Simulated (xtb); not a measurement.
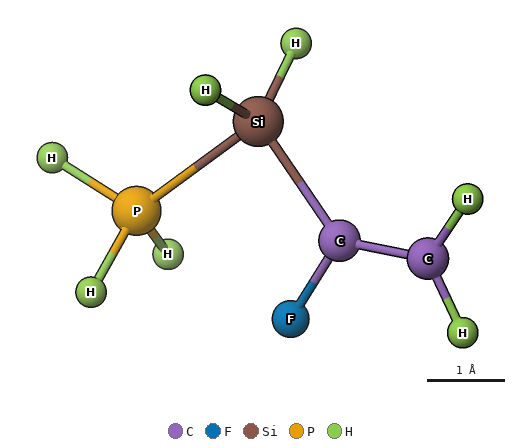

*The starting structure (ball-and-stick view, seen at a tilt).*

Bond lengths as drawn: C–C 1.32 Å, C–F 1.38 Å, C–H 1.07 to 1.08 Å, C–Si 1.90 Å, H–P 1.37 to 1.38 Å, H–Si 1.46 Å and P–Si 2.34 Å.

# Geometry relaxation, with input and output: C2H7FPSi (charge +1) (part 1 of 4)

- system: C2H7FPSi, charge +1
- method: GFN1-xTB (xtb 6.7.1)

The geometry comes from this level: GFN2-xTB.

What the program printed
```
* xtb version 6.7.1
   ID    Z sym.   atoms
    1    6 C      1, 2
    2    9 F      3
    3   14 Si     4
    4   15 P      5
    5    1 H      6-12

           -------------------------------------------------
          |                Calculation Setup                |
           -------------------------------------------------

          program call               : xtb mol.xyz -I detailed.inp --gfn 1 --ohess vtight
          coordinate file            : mol.xyz
          omp threads                :                     1

           -------------------------------------------------
          |                 G F N 1 - x T B                 |
           -------------------------------------------------

      * Hamiltonian:
        H0-scaling (s, p, d)           1.850000    2.250000    2.000000
        zeta-weighting                 0.000000
      * Dispersion:
        s8                             2.400000
        a1                             0.630000
        a2                             5.000000
        s9                             0.000000
      * Repulsion:
        kExp                           1.500000
        rExp                           1.000000
      * Coulomb:
        alpha                          2.000000
        third order                    atomic
        anisotropic                    false
      * Halogen bond correction:
        rad-scale                      1.300000
        damping                        0.440000

          ...................................................
          :                      SETUP                      :
          :.................................................:
          :  # basis functions                  46          :
          :  # atomic orbitals                  44          :
          :  # shells                           26          :
          :  # electrons                        30          :
          :  # halogen bonds                     0          :
          :  max. iterations                   250          :
          :  Hamiltonian                  GFN1-xTB          :
          :  restarted?                      false          :
          :  GBSA solvation                  false          :
          :  PC potential                    false          :
          :  electronic temp.          300.0000000     K    :
          :  accuracy                    1.0000000          :
          :  -> integral cutoff          0.2500000E+02      :
          :  -> integral neglect         0.1000000E-07      :
          :  -> SCF convergence          0.1000000E-05 Eh   :
          :  -> wf. convergence          0.2000000E-04 e    :
          :  Broyden damping             0.4000000          :
          :  net charge                          1          :
          :  unpaired electrons                  0          :
          ...................................................

 iter      E             dE          RMSdq      gap      omega  full diag
   1    -17.2863156 -0.172863E+02  0.627E+00    4.59       0.0  T
   2    -17.3193401 -0.330245E-01  0.370E+00    4.47       1.0  T
   3    -17.3077311  0.116090E-01  0.140E+00    4.46       1.0  T
   4    -17.3245487 -0.168176E-01  0.261E-01    4.47       1.0  T
   5    -17.3247518 -0.203104E-03  0.155E-01    4.47       1.0  T
   6    -17.3252088 -0.457005E-03  0.273E-02    4.47       1.1  T
   7    -17.3252108 -0.195578E-05  0.653E-03    4.47       4.4  T
   8    -17.3252111 -0.307588E-06  0.188E-03    4.47      15.3  T
   9    -17.3252112 -0.596183E-07  0.517E-04    4.47      55.8  T
  10    -17.3252112 -0.303712E-08  0.182E-04    4.47     158.3  T
  11    -17.3252112 -0.348638E-09  0.100E-04    4.47     288.0  T

   *** convergence criteria satisfied after 11 iterations ***

         #    Occupation            Energy/Eh            Energy/eV
      -------------------------------------------------------------
         1        2.0000           -1.0263973             -27.9297
       ...           ...                  ...                  ...
         9        2.0000           -0.7212891             -19.6273
        10        2.0000           -0.7140637             -19.4307
        11        2.0000           -0.6829261             -18.5834
        12        2.0000           -0.6655401             -18.1103
        13        2.0000           -0.6601141             -17.9626
        14        2.0000           -0.6254474             -17.0193
        15        2.0000           -0.6177041             -16.8086 (HOMO)
        16                         -0.4534642             -12.3394 (LUMO)
        17                         -0.4303527             -11.7105
        18                         -0.4201671             -11.4333
        19                         -0.4076454             -11.0926
        20                         -0.3613083              -9.8317
       ...                                ...                  ...
        44                          1.2906802              35.1212
      -------------------------------------------------------------
                  HL-Gap            0.1642399 Eh            4.4692 eV
             Fermi-level           -0.5355842 Eh          -14.5740 eV

 SCC (total)                   0 d,  0 h,  0 min,  0.017 sec
 SCC setup                      ...        0 min,  0.000 sec (  0.642%)
 Dispersion                     ...        0 min,  0.000 sec (  0.295%)
 classical contributions        ...        0 min,  0.000 sec (  0.073%)
 integral evaluation            ...        0 min,  0.003 sec ( 21.024%)
 iterations                     ...        0 min,  0.006 sec ( 33.683%)
 molecular gradient             ...        0 min,  0.007 sec ( 42.883%)
 printout                       ...        0 min,  0.000 sec (  1.305%)

         :::::::::::::::::::::::::::::::::::::::::::::::::::::
         ::                     SUMMARY                     ::
         :::::::::::::::::::::::::::::::::::::::::::::::::::::
         :: total energy             -17.170988511370 Eh    ::
         :: gradient norm              0.031216499808 Eh/a0 ::
         :: HOMO-LUMO gap              4.469195765119 eV    ::
         ::.................................................::
         :: SCC energy               -17.325211163667 Eh    ::
         :: -> electrostatic           0.110690770908 Eh    ::
         :: repulsion energy           0.158826638403 Eh    ::
         :: dispersion energy         -0.004603986106 Eh    ::
         :: halogen bond corr.         0.000000000000 Eh    ::
         :: add. restraining           0.000000000000 Eh    ::
         :: total charge               1.000000000000 e     ::
         :::::::::::::::::::::::::::::::::::::::::::::::::::::

      -----------------------------------------------------------
     |                   =====================                   |
     |                        A N C O P T                        |
     |                   =====================                   |
     |               Approximate Normal Coordinate               |
     |                Rational Function Optimizer                |
      -----------------------------------------------------------

          ...................................................
          :                      SETUP                      :
          :.................................................:
          :   optimization level         verytight          :
          :   max. optcycles                   240          :
          :   ANC micro-cycles                  20          :
          :   degrees of freedom                30          :
          :.................................................:
          :   RF solver                   davidson          :
          :   write xtbopt.log                true          :
          :   linear?                        false          :
          :   energy convergence         0.1000000E-06 Eh   :
          :   grad. convergence          0.2000000E-03 Eh/α :
          :   maximum RF displ.          1.0000000          :
          :   Hlow (freq-cutoff)         0.1000000E-01      :
          :   Hmax (freq-cutoff)         5.0000000          :
          :   S6 in model hess.         20.0000000          :
          ...................................................

generating ANC from exact Hessian ...
Using Lindh-Hessian (1995)
 Shifting diagonal of input Hessian by    9.8217624090542761E-003
 Lowest  eigenvalues of input Hessian
    0.000000    0.000000    0.000000    0.000000    0.000000    0.000000
    0.010000    0.010810    0.012430    0.013628    0.014643    0.015417
    0.017162    0.017741    0.023991    0.029476    0.036648    0.044984
 Highest eigenvalues
    0.746225    0.788342    0.797192    1.183278    1.497046    1.922289

........................................................................
.............................. CYCLE    1 ..............................
........................................................................

 iter      E             dE          RMSdq      gap      omega  full diag
   1    -17.3252112 -0.173252E+02  0.212E-05    4.47       0.0  T
   2    -17.3252112 -0.557421E-11  0.798E-06    4.47    3615.9  T
   3    -17.3252112 -0.126832E-11  0.329E-06    4.47    8780.0  T
     SCC iter.                  ...        0 min,  0.002 sec
     gradient                   ...        0 min,  0.007 sec
 * total energy  :   -17.1709885 Eh     change       -0.1804281E-09 Eh
   gradient norm :     0.0312172 Eh/α   predicted     0.0000000E+00 (-100.00%)
   displ. norm   :     0.2586668 α      lambda       -0.4270522E-02
   maximum displ.:     0.1431627 α      in ANC's #18, #9, #3, ...

........................................................................
.............................. CYCLE    2 ..............................
........................................................................

 iter      E             dE          RMSdq      gap      omega  full diag
   1    -17.3279340 -0.173279E+02  0.138E-01    4.35       0.0  T
   2    -17.3279881 -0.540517E-04  0.608E-02    4.36       1.0  T
   3    -17.3279794  0.869644E-05  0.502E-02    4.36       1.0  T
   4    -17.3280060 -0.266358E-04  0.705E-03    4.36       4.1  T
   5    -17.3280064 -0.353395E-06  0.351E-03    4.37       8.2  T
   6    -17.3280065 -0.980712E-07  0.102E-03    4.37      28.4  T
   7    -17.3280065 -0.169562E-08  0.392E-04    4.36      73.7  T
   8    -17.3280065 -0.441258E-09  0.938E-05    4.37     307.6  T
   9    -17.3280065 -0.502816E-10  0.187E-05    4.37    1546.6  T
     SCC iter.                  ...        0 min,  0.004 sec
     gradient                   ...        0 min,  0.007 sec
 * total energy  :   -17.1736112 Eh     change       -0.2622683E-02 Eh
   gradient norm :     0.0180314 Eh/α   predicted    -0.2278132E-02 ( -13.14%)
   displ. norm   :     0.3100416 α      lambda       -0.2111382E-02
   maximum displ.:     0.2071772 α      in ANC's #9, #3, #8, ...

........................................................................
.............................. CYCLE    3 ..............................
........................................................................

 iter      E             dE          RMSdq      gap      omega  full diag
   1    -17.3276321 -0.173276E+02  0.974E-02    4.33       0.0  T
   2    -17.3277360 -0.103828E-03  0.780E-02    4.36       1.0  T
   3    -17.3277772 -0.412840E-04  0.290E-02    4.36       1.0  T
   4    -17.3277784 -0.119563E-05  0.143E-02    4.36       2.0  T
   5    -17.3277803 -0.191102E-05  0.396E-03    4.36       7.3  T
   6    -17.3277805 -0.107237E-06  0.104E-03    4.36      27.7  T
   7    -17.3277805 -0.554129E-08  0.474E-04    4.36      60.9  T
   8    -17.3277805 -0.199956E-08  0.593E-05    4.36     486.5  T
   9    -17.3277805 -0.381242E-10  0.144E-05    4.36    2008.7  T
     SCC iter.                  ...        0 min,  0.004 sec
     gradient                   ...        0 min,  0.007 sec
 * total energy  :   -17.1748418 Eh     change       -0.1230571E-02 Eh
   gradient norm :     0.0183503 Eh/α   predicted    -0.1157166E-02 (  -5.97%)
   displ. norm   :     0.1705962 α      lambda       -0.5875567E-03
   maximum displ.:     0.1094311 α      in ANC's #3, #6, #9, ...

........................................................................
.............................. CYCLE    4 ..............................
........................................................................

 iter      E             dE          RMSdq      gap      omega  full diag
   1    -17.3289227 -0.173289E+02  0.404E-02    4.39       0.0  T
   2    -17.3289295 -0.677929E-05  0.319E-02    4.39       1.0  T
   3    -17.3289318 -0.235151E-05  0.155E-02    4.39       1.9  T
   4    -17.3289316  0.193482E-06  0.466E-03    4.39       6.2  T
   5    -17.3289319 -0.304839E-06  0.122E-03    4.39      23.6  T
   6    -17.3289320 -0.235923E-07  0.313E-04    4.39      92.2  T
   7    -17.3289320 -0.739803E-09  0.469E-05    4.39     616.0  T
   8    -17.3289320 -0.156319E-10  0.207E-05    4.39    1396.1  T
     SCC iter.                  ...        0 min,  0.003 sec
     gradient                   ...        0 min,  0.007 sec
 * total energy  :   -17.1752795 Eh     change       -0.4376932E-03 Eh
   gradient norm :     0.0133807 Eh/α   predicted    -0.3023278E-03 ( -30.93%)
   displ. norm   :     0.1727983 α      lambda       -0.5768414E-03
   maximum displ.:     0.1039614 α      in ANC's #3, #6, #9, ...

........................................................................
.............................. CYCLE    5 ..............................
........................................................................

 iter      E             dE          RMSdq      gap      omega  full diag
   1    -17.3300138 -0.173300E+02  0.388E-02    4.46       0.0  T
   2    -17.3300322 -0.183247E-04  0.295E-02    4.45       1.0  T
   3    -17.3300345 -0.237576E-05  0.150E-02    4.45       1.9  T
   4    -17.3300345  0.703433E-07  0.429E-03    4.45       6.7  T
   5    -17.3300346 -0.953270E-07  0.118E-03    4.45      24.5  T
   6    -17.3300346 -0.345071E-07  0.542E-04    4.45      53.2  T
   7    -17.3300346 -0.384151E-08  0.200E-04    4.45     144.3  T
   8    -17.3300346 -0.140389E-09  0.489E-05    4.45     589.9  T
   9    -17.3300346 -0.109388E-10  0.807E-06    4.45    3578.1  T
     SCC iter.                  ...        0 min,  0.004 sec
     gradient                   ...        0 min,  0.007 sec
 * total energy  :   -17.1756102 Eh     change       -0.3307624E-03 Eh
   gradient norm :     0.0031471 Eh/α   predicted    -0.2970332E-03 ( -10.20%)
   displ. norm   :     0.0653926 α      lambda       -0.7791226E-04
   maximum displ.:     0.0345202 α      in ANC's #9, #6, #16, ...

........................................................................
.............................. CYCLE    6 ..............................
........................................................................

 iter      E             dE          RMSdq      gap      omega  full diag
   1    -17.3301828 -0.173302E+02  0.175E-02    4.46       0.0  T
   2    -17.3301854 -0.266480E-05  0.143E-02    4.46       2.0  T
   3    -17.3301866 -0.116193E-05  0.656E-03    4.46       4.4  T
   4    -17.3301865  0.819639E-07  0.303E-03    4.46       9.5  T
   5    -17.3301866 -0.114583E-06  0.711E-04    4.46      40.6  T
   6    -17.3301866 -0.668929E-08  0.192E-04    4.46     150.7  T
   7    -17.3301866 -0.166082E-09  0.589E-05    4.46     490.1  T
     SCC iter.                  ...        0 min,  0.003 sec
     gradient                   ...        0 min,  0.007 sec
 * total energy  :   -17.1756614 Eh     change       -0.5116573E-04 Eh
   gradient norm :     0.0028902 Eh/α   predicted    -0.3912179E-04 ( -23.54%)
   displ. norm   :     0.0415771 α      lambda       -0.3869837E-04
   maximum displ.:     0.0262200 α      in ANC's #9, #16, #15, ...

........................................................................
.............................. CYCLE    7 ..............................
........................................................................

 iter      E             dE          RMSdq      gap      omega  full diag
   1    -17.3302573 -0.173303E+02  0.831E-03    4.46       0.0  T
   2    -17.3302584 -0.106339E-05  0.532E-03    4.45       5.4  T
   3    -17.3302585 -0.123832E-06  0.207E-03    4.45      13.9  T
   4    -17.3302585  0.905494E-09  0.932E-04    4.45      31.0  T
   5    -17.3302585 -0.984393E-09  0.373E-04    4.45      77.4  T
   6    -17.3302585 -0.305004E-08  0.957E-05    4.45     301.6  T
   7    -17.3302585 -0.144240E-10  0.279E-05    4.45    1035.0  T
     SCC iter.                  ...        0 min,  0.003 sec
     gradient                   ...        0 min,  0.007 sec
 * total energy  :   -17.1756869 Eh     change       -0.2552331E-04 Eh
   gradient norm :     0.0023797 Eh/α   predicted    -0.1938264E-04 ( -24.06%)
   displ. norm   :     0.0209718 α      lambda       -0.1429024E-04
   maximum displ.:     0.0113917 α      in ANC's #9, #16, #15, ...
```

Cost: the xtb run behind this (12 atoms in its input) took 1.2 s (wall time) on one thread of Arm Neoverse N1. Command: `xtb mol.xyz -I detailed.inp --gfn 1 --ohess vtight | tee mol.out`. The host was shared, so the time is rough.
